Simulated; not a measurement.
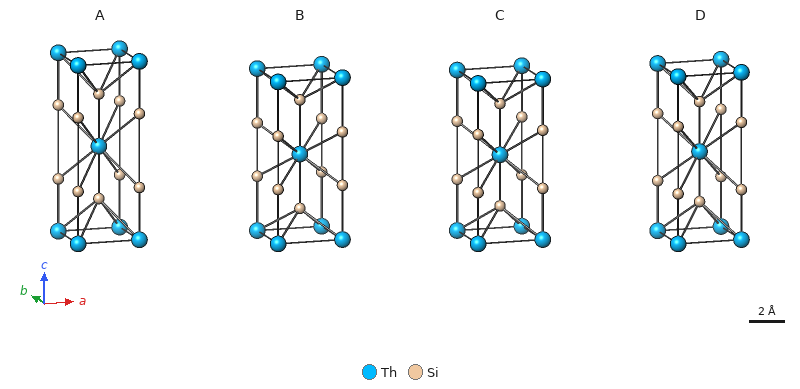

4 geometries from one relaxation of solid ThSi$_{2}$ (built on the MoSi2 type) (coarse preliminary run), in shuffled order. A ball-and-stick model of the conventional cell (2 times the calculation's cell), seen slightly off an axis. Lengths and directions refer to the drawn axes.

The calculation used an electronic-structure code, DFT PBE, scalar-relativistic, plane waves, PAW. Set-up: plane-wave cutoff 420 eV; k-point mesh 6 × 6 × 6; occupations gaussian; smearing width 0.05 eV; no spin polarisation; cell relaxed at fixed volume; force threshold 0.04 eV/Å; at most 40 steps.

Q: Put them in the order of the run, from the start to the converged end.

A: B, C, D, A. They are steps 0, 2, 3, 6, at +0.523 eV per cell of the calculation, +0.392 eV per cell of the calculation, +0.150 eV per cell of the calculation relative to the last. The largest moves relative to the cell, 0.45 Å, are those of Si atoms. Th stays in place. The drawn cell changes at constant volume: a = b 3.969 → 3.782 Å (−4.7 %), c 9.714 → 10.701 Å (+10.2 %). Among the contacts that change: Si–Si 3.259 → 2.829 Å, Si–Th 3.231 → 3.472 Å, Si–Th 3.257 → 3.137 Å. Among the angles between lasting bonds that change: Th–Si–Th 120.6° → 100.8°, Th–Si–Th 119.7° → 129.6°, Th–Si–Th 75.8° → 66.0°. The space group stays I4/mmm (No. 139). The energy falls by 0.523 eV per cell of the calculation in 5 accepted moves (6 points after the start). Largest force component: 0.31 eV/Å at the start, 0.033 eV/Å at the end. Pressure: −9.86 GPa at the start and −12.81 GPa at the end. The SCF was repeated once at an unchanged geometry on a basis and grid sized afresh for the cell, which shifted the energy by 1.5 meV per cell of the calculation at most.

Cost: the PBE fixed-volume relaxation behind this (3 atoms in its input) took 12 s on 2 threads of Arm Neoverse V1, with a peak memory of 0.4 GiB. Launch command: `dft run input.yaml --threads 2 --pin off --max-ram 3072MiB --backend cpu --events-out ev --progress --plain --runs-dir out`. The host was shared, so the time is rough. The program was a development build.
